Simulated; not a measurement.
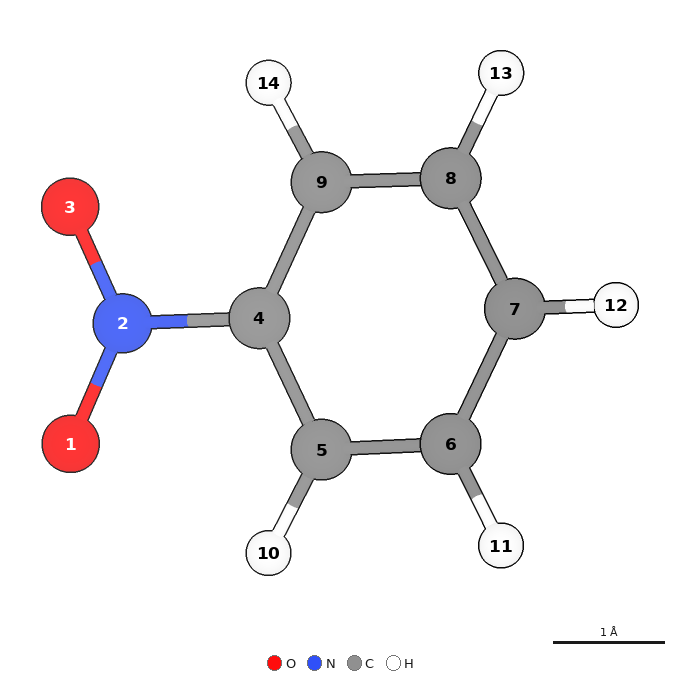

(Drawn from a calculation with the program.)

Numbered structure. Charge +1, doublet. Geometry: the geometry of the neutral molecule.

Estimate the angles O1–N2–O3, O1–N2–C4, N2–C4–C5, C5–C4–C9, C6–C7–C8, C6–C7–H12, C5–C6–C7, C7–C6–H11, C5–C6–H11, C4–C5–C6, C4–C5–H10, C6–C5–H10.

| angle | degrees |
| --- | --- |
| O1–N2–O3 | 125.0 |
| O1–N2–C4 | 117.5 |
| N2–C4–C5 | 118.8 |
| C5–C4–C9 | 122.4 |
| C6–C7–C8 | 120.4 |
| C6–C7–H12 | 119.8 |
| C5–C6–C7 | 120.1 |
| C7–C6–H11 | 120.2 |
| C5–C6–H11 | 119.7 |
| C4–C5–C6 | 118.5 |
| C4–C5–H10 | 119.5 |
| C6–C5–H10 | 122.0 |

Run time: the PBE-D4/def2-TZVPP run behind this (14 atoms in its input) needed 37 s (wall time) on one NVIDIA H100 GPU, with 2 threads of AMD EPYC 7R13. The host and GPU were shared, and the program was a development build.
